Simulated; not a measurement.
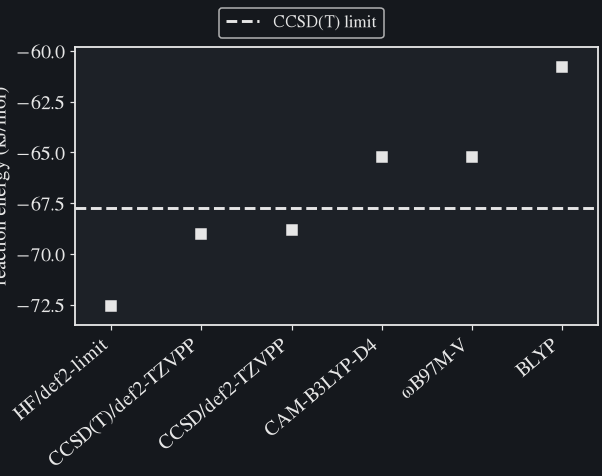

Electronic reaction energy of CH₆GaOSb ([CH3][Sb]([OH])[GaH2]) + CH₄Se (C[SeH]) → CH₅GaSe (C[Se][GaH2]) + CH₅OSb ([CH3][SbH][OH]) (SMILES in brackets) at several levels (functionals in def2-TZVPP unless a basis is named), isolated molecules at PBE0-D4 triple-zeta geometries, minima by their frequencies, no zero-point or thermal terms. The line is frozen-core CCSD(T) at the basis limit (MP2 extrapolated from triple and quadruple zeta, plus CCSD(T) less MP2 in a smaller set). No dispersion term is added to BLYP. The distance of CCSD(T)/def2-TZVPP and CCSD/def2-TZVPP to the limit includes basis error. Core potentials past Kr.

What do zero-point energy and temperature add?

Zero-point change 2.2 kJ/mol; at 298.15 K and 1 bar the CCSD(T) limit plus thermal terms gives an enthalpy of reaction of −67.8 and a free energy of −65.5 kJ/mol (harmonic PBE0-D4 modes, ideal gas).

Give the values.

| level | kJ/mol | less CCSD(T) limit |
| --- | --- | --- |
| HF/def2-limit | −72.6 | −4.8 |
| CCSD(T)/def2-TZVPP | −69.0 | −1.3 |
| CCSD/def2-TZVPP | −68.8 | −1.1 |
| CAM-B3LYP-D4 | −65.2 | 2.5 |
| ωB97M-V | −65.2 | 2.5 |
| BLYP | −60.8 | 7.0 |
| CCSD(T) limit | −67.7 | 0.0 |

Caveats: no scalar relativity up to krypton; outer-core shells are correlated without core-valence functions, which makes the correlated values less sure; spin-orbit coupling is left out, and with Sb it can shift these values.
